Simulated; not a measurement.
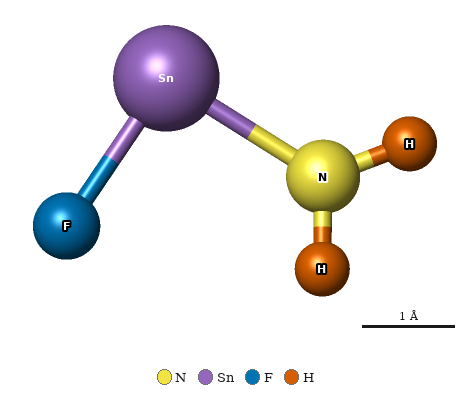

*The input geometry (ball-and-stick view, seen on its broad side). Sticks mark near contacts.*

Bond lengths as drawn: F–Sn 1.97 Å, H–N 1.02 Å and N–Sn 2.02 Å.

# Single-point calculation of SnNH₂F

The run: single-point calculation of SnNH₂F, SMILES [NH2][Sn][F]. Method and program: r2SCAN/def2-TZVPP, RKS, core potentials def2-TZVPP.

The geometry was optimised with PBE0/def2-SVP.

### Input file
```yaml
crystal:
  periodic: [false, false, false]
  atoms:
    - {symbol: N, position_ang: [-0.305600, 0.500725, -0.394654]}
    - {symbol: Sn, position_ang: [0.342675, -0.054857, 1.438263]}
    - {symbol: F, position_ang: [0.972105, -1.787065, 0.755015]}
    - {symbol: H, position_ang: [-0.753008, 1.378485, -0.638970]}
    - {symbol: H, position_ang: [-0.206272, -0.110988, -1.201154]}
basis:
  gaussian:
    orbitals: def2-TZVPP
hamiltonian:
  xc: r2scan
```

Machine: 1 thread of Arm Neoverse V2, 24 GiB of memory available, shared host.

Launch command:
```bash
dft run molecule.yaml --threads 1 --pin off --max-ram 3480MiB --events-out events.jsonl --progress --plain --runs-dir runs
```

### The program's output
```
Functional definition: r2SCAN
  name "r2SCAN"
  parameter k0 = 0.174
  parameter k1 = 0.065
  parameter a1 = 4.9479
  exchange = r2scan_x(k0 = k0, k1 = k1, a1 = a1)
  correlation = r2scan_c
817 factors; their error is unknown
mean field evaluation 1: about -10062.5598 eV, gradient 8.2e1 eV
mean field evaluation 2: about -9984.7862 eV, gradient 1.8e2 eV
mean field evaluation 4: about -10074.7274 eV, gradient 1.1e1 eV
mean field evaluation 8: about -10074.9137 eV, gradient 6.7e-2 eV
mean field evaluation 16: about -10074.9061 eV, gradient 2.6e-5 eV
mean field -10074.90608421 eV, -370.2459695783 hartree, gradient 2.6e-5 eV, S^2 0.000000; 0 other end points of the search recorded, 0 dependent functions left out
reference -10074.90609609 eV, -370.2459700147 hartree; 20, 20 occupied and 120, 120 virtual orbitals, 817 factors
Total energy: -10074.90609609 eV, -370.2459700147 hartree
```

### Summary

- outcome: converged
- total energy: −370.245970 hartree
- basis functions: 140
- SCF solution under orbital rotations: stable
- wall time: 4.5 s
- peak memory: 0.15 GiB
